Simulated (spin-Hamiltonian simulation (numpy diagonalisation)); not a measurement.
# EPR of Cr⁵⁺ at 3.5 and 9.3 GHz

Powder spectra of Cr⁵⁺, simulated with one spin Hamiltonian at two microwave frequencies and drawn against g in place of the field. Parameters: spin S = 1/2; g⊥ = 1.9408 and g∥ = 1.9328; A⊥(⁵³Cr) = 15.8 MHz and A∥(⁵³Cr) = 81.1 MHz for the 9.5 % of Cr atoms that are ⁵³Cr; four neighbouring P atoms with an isotropic coupling of 30.5 MHz and a dipolar one of 1.00 MHz to ³¹P. The lines are 0.4 mT wide (peak to peak).

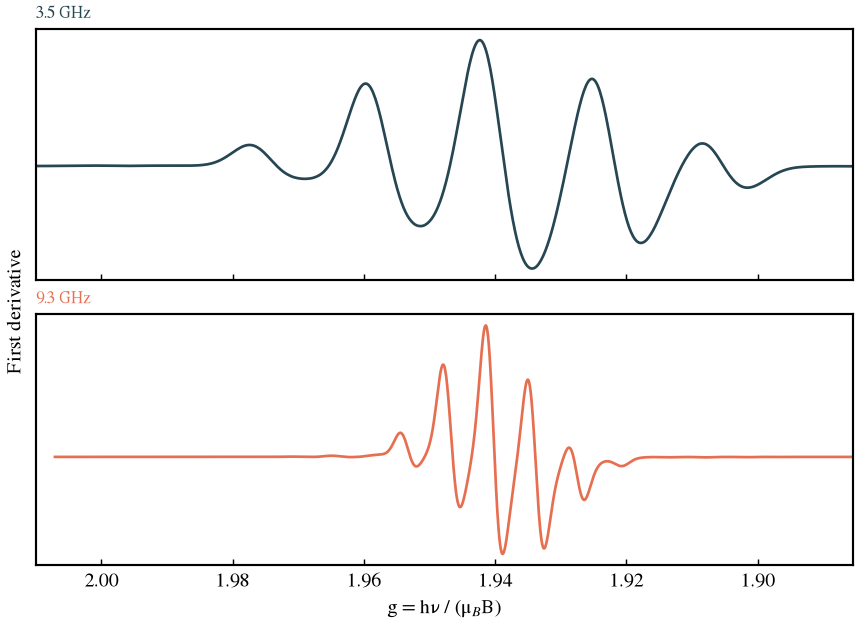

On this scale the two ends of the g tensor, 1.9408 and 1.9328, stay in place. In field they move apart in proportion to the frequency: 0.533 mT at 3.5 GHz and 1.42 mT at 9.3 GHz. Only 9.5 % of Cr atoms are ⁵³Cr, so the hyperfine coupling hardly shows. Four equivalent ³¹P neighbours divide every line further into 5, 1.1 mT apart. At 3.5 GHz the spread is no more than 1.3 line widths, so the g values can't be told apart; at 9.3 GHz they can.
